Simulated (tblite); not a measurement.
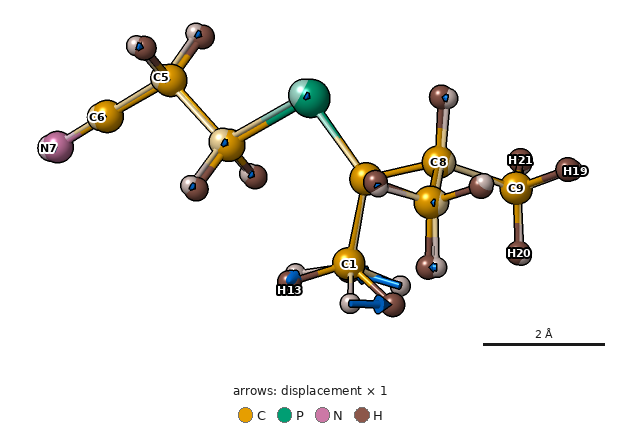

This is a relaxation of C8H14NP. The starting structure is drawn faded, the final one solid; blue arrows show the displacements, at their true length. The two geometries are superimposed by the best rigid fit.

A ball-and-stick model, seen at a tilt.

The calculation used GFN2-xTB geometry optimisation, gas phase (tblite). 

**Atoms of which element are displaced furthest, and by how much?**

Hydrogen: up to 0.99 Å, against 0.12 Å for nitrogen.

**Describe the change and its energy.**

After 152 geometry steps the energy has fallen by 31.9 kJ/mol. The largest move after the best rigid fit is that of an H atom, 0.99 Å. By element the largest moves are H 0.99 Å, N 0.12 Å, C 0.12 Å, P 0.11 Å. Some distances before and after: C–P 1.779 → 1.683 Å, C–C 1.552 → 1.507 Å, C–C 1.527 → 1.494 Å, C–C 1.470 → 1.440 Å. Bond angles that change, for instance: C–C–H 108.8° → 111.3°, P–C–C 118.3° → 116.1°, C–C–C 116.4° → 118.6°. Among other motions, groups turn about C–C by about 55°.
